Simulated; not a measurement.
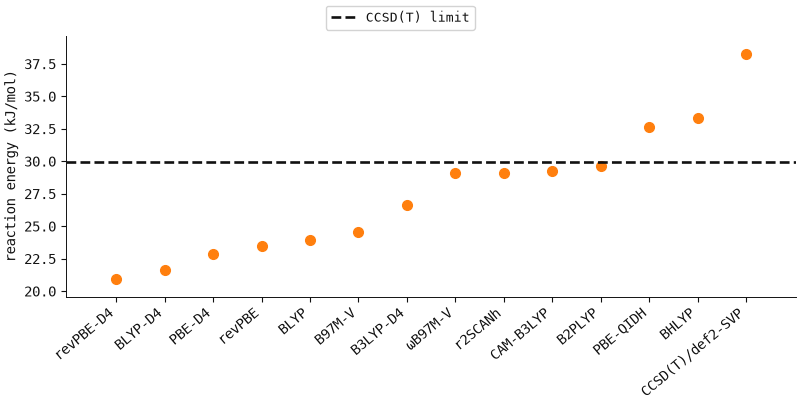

Electronic reaction energy of GeH₃SOF ([OH][GeH]([F])[SH]) + SnH₄SeS ([SH][SnH2][SeH]) → GeH₄SeSO ([OH][GeH]([SH])[SeH]) + SnH₃SF ([F][SnH2][SH]) (SMILES in brackets) at several levels (functionals in def2-TZVPP unless a basis is named), isolated molecules at PBE0-D4 triple-zeta geometries, minima by their frequencies, no zero-point or thermal terms. The line is frozen-core CCSD(T) at the basis limit (MP2 extrapolated from triple and quadruple zeta, plus CCSD(T) less MP2 in a smaller set). B2PLYP and PBE-QIDH hold a correlation term that converges slowly with the basis, so part of the distance to the limit is basis error. No dispersion term is added to revPBE, BLYP, r2SCANh, CAM-B3LYP, B2PLYP, PBE-QIDH and BHLYP. The distance of CCSD(T)/def2-SVP to the limit includes basis error. Core potentials past Kr.

What do zero-point energy and temperature add?

Answer. Zero-point change 0.1 kJ/mol; at 298.15 K and 1 bar the CCSD(T) limit plus thermal terms gives an enthalpy of reaction of 29.6 and a free energy of 32.8 kJ/mol (harmonic PBE0-D4 modes, ideal gas).

What range do the values span, the line included?

Answer. From 20.9 kJ/mol (revPBE-D4) to 38.3 kJ/mol (CCSD(T)/def2-SVP).

Caveats: no scalar relativity up to krypton; outer-core shells are correlated without core-valence functions, which makes the correlated values less sure; spin-orbit coupling is left out, and with Sn it can shift these values.
